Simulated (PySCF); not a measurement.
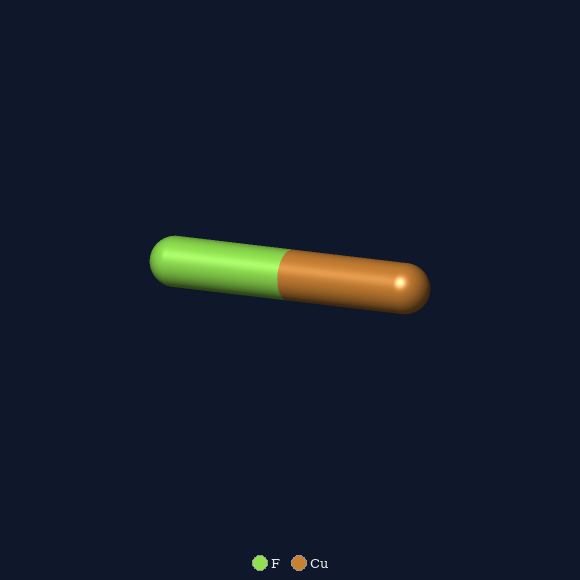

The picture comes from a calculation with PySCF.

A stick model of a molecule. Every bond is drawn as one stick, whatever its order.

The species is neutral and a spin singlet.

Description:

It has 2 atoms: 1 copper and 1 fluorine (CuF). SMILES: `[F][Cu]`. The point group is C∞v.

Cost: the PBE0-D3(BJ)/def2-SVP geometry optimisation behind this (2 atoms in its input) took 2.3 s on one thread of Arm Neoverse V2, with a peak memory of 0.25 GiB. The host was shared with other jobs.
